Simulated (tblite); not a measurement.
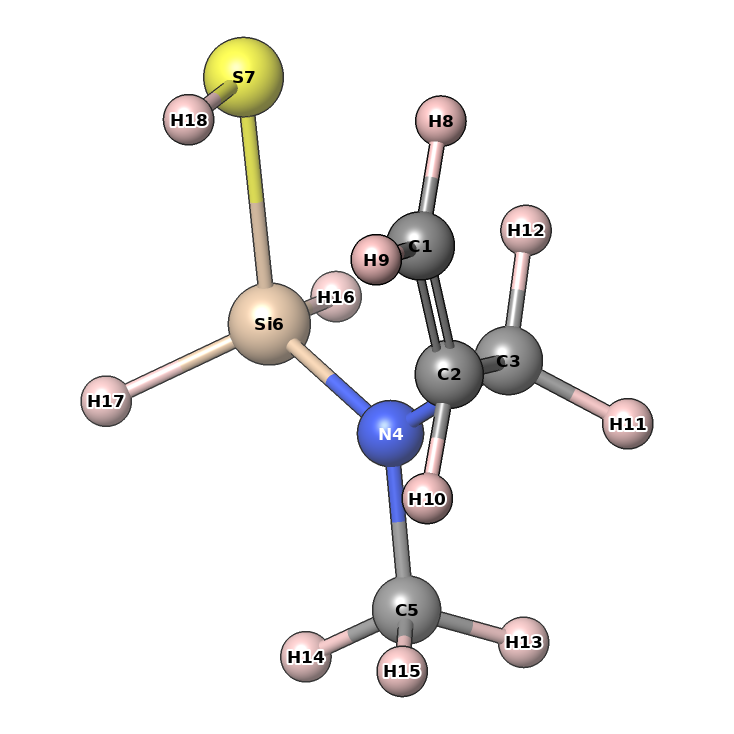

C3 lies behind C2. The molecule seen a little off the C2–C3 bond, C2 in front. Depth is shown by fading: the farther an atom, the more it takes the colour of the background. Computed geometry: GFN2-xTB optimisation. A GFN2-xTB frequency run at this geometry shows a minimum.

### What is the torsion angle C1–C2–C3–N4? The sign is positive where the front bond must turn clockwise to cover the back bond.

−119°, anticlinal.

The GFN2-xTB harmonic vibrations run behind this (18 atoms in its input) needed 1.6 s (wall time) on one thread of Intel Xeon at 2.5 GHz, with a peak memory of 0.18 GiB. The host was shared with other jobs, which can slow a run.
